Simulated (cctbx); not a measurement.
# Bonding in the diffraction of TiNi

TiNi in the cubic space group Pm3̄m, a = 3.012 Å. Static structure factors of the conventional cell, from a PBE density from GPAW (a 450 eV cutoff and 8 × 8 × 8 k-points), are set against those of free spherical atoms at the same places. The cell and the atoms were relaxed with PBE first. The run is spin-polarised and started ferromagnetic.

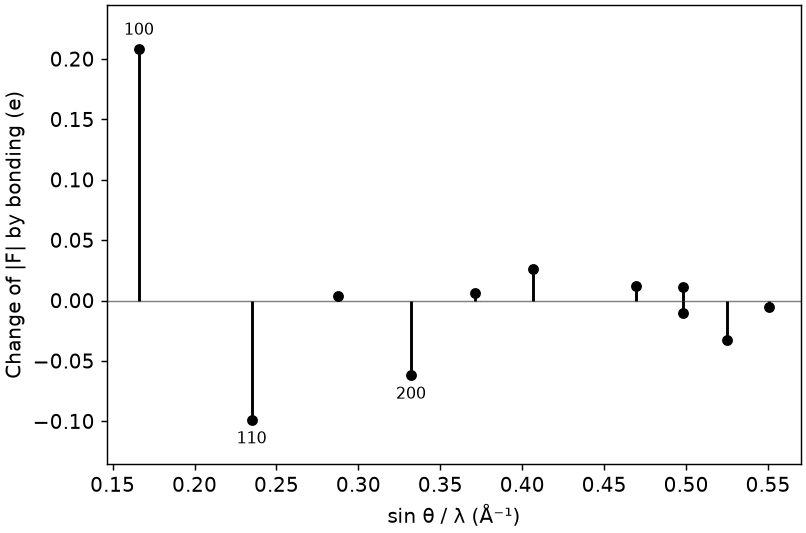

Among the reflections shown the largest change is on 100: |F| goes from 6.27 to 6.48 e, a change of +3.3 %. Past 0.33 Å⁻¹ no reflection shown changes by more than 0.07 e. Bonding rearranges the outer electrons, which are spread out and therefore scatter to small angles alone.

Unless a measurement is named, the values are calculated.

Wall times in the study that this comes from, which may hold more runs than are used here (TiNi), on shared hosts:

| program | run | level | atoms | k-mesh | cutoff | hardware | wall time |
| --- | --- | --- | --- | --- | --- | --- | --- |
| GPAW | SCF and density | PBE, spin-polarised | 2 | 8×8×8 | 450 eV | 4 MPI ranks of Intel Xeon Platinum 8375C at 2.90GHz (Ice Lake) | 9.8 s |
| cctbx | structure factors | – | – | – | – | 1 thread of Intel Xeon Platinum 8375C at 2.90GHz (Ice Lake) | 0.2 s |

Each time is that of one step. Some steps read the files of earlier runs, which need not all be listed here.
